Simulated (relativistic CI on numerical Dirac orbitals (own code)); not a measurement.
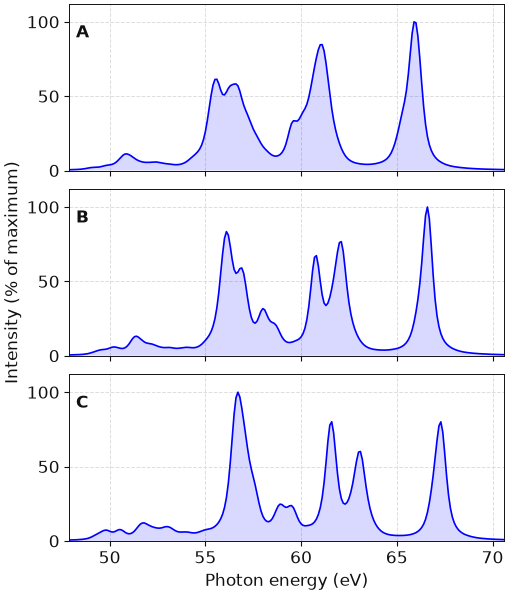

M₂,₃ X-ray absorption of Mn⁴⁺ (manganese, Z = 25), [Ar] 3d³, in 3 environments. Multiplet model: relativistic Dirac–Coulomb–Breit theory, one configuration a step, Slater integrals scaled by 0.7, 300 K, Voigt broadening (Lorentzian 0.48 eV, Gaussian 0.3 eV full widths), computed with a radial Dirac CI code.

(1) a field of Oh symmetry with 10Dq = 13,550 cm⁻¹
(2) a field of D4h symmetry with 10Dq = 10,500, Ds = −1,340, Dt = 370 cm⁻¹
(3) a field of Oh symmetry with 10Dq = 18,450 cm⁻¹

> Match the spectra to the environments.

A is (2), maxima at 50.9 eV (11), 55.6 eV (61), 56.6 eV (58), 61.1 eV (85) and 65.9 eV (100); B is (1), maxima at 51.4 eV (13), 56.1 eV (83), 56.9 eV (59), 58.0 eV (32), 60.8 eV (67), 62.1 eV (77) and 66.6 eV (100); C is (3), maxima at 49.8 eV (7), 50.5 eV (8), 51.8 eV (12), 53.0 eV (10), 56.7 eV (100), 58.9 eV (25), 59.5 eV (24), 61.6 eV (80), 63.1 eV (60) and 67.3 eV (80) (heights in % of each maximum). The ground-state spin is S = 1.50 in all.

Limits of the model: free-ion energies, so absolute edge positions are off by a few eV from solids; core and valence shell share one n, so the strongest features autoionise and are far broader and can lie several eV off in experiment.
